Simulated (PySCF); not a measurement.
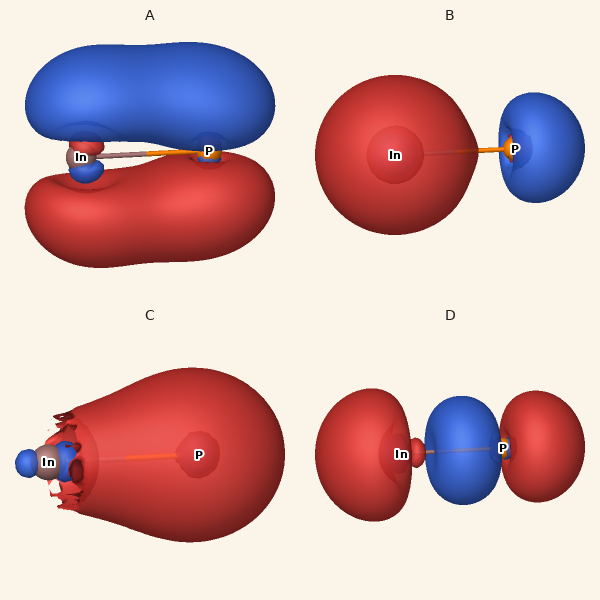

*InP (triplet). Four frontier β-spin orbitals, each drawn at the value that holds 80 % of its norm (red and blue are the two phases), in no order; of a degenerate pair one member is drawn.*

Core potentials replace the inner electrons of In.

Level of theory: PySCF, PBE0/def2-SVPD, non-relativistic Hamiltonian with scalar-relativistic core potentials where named, at a bond length of 2.674 Å.

### Label each orbital by symmetry, say whether it is occupied, and order them by energy.

Orbital C: σ, occupied in this spin, −13.57 eV; mainly on P (90 %).
Orbital B: σ, occupied in this spin, −9.22 eV; mainly on In (75 %).
Orbital D: σ, occupied in this spin, −5.26 eV; shared between the atoms (In 45 %, P 55 %).
Orbital A: π, empty in this spin, −2.96 eV; bonding, with no node between the atoms.
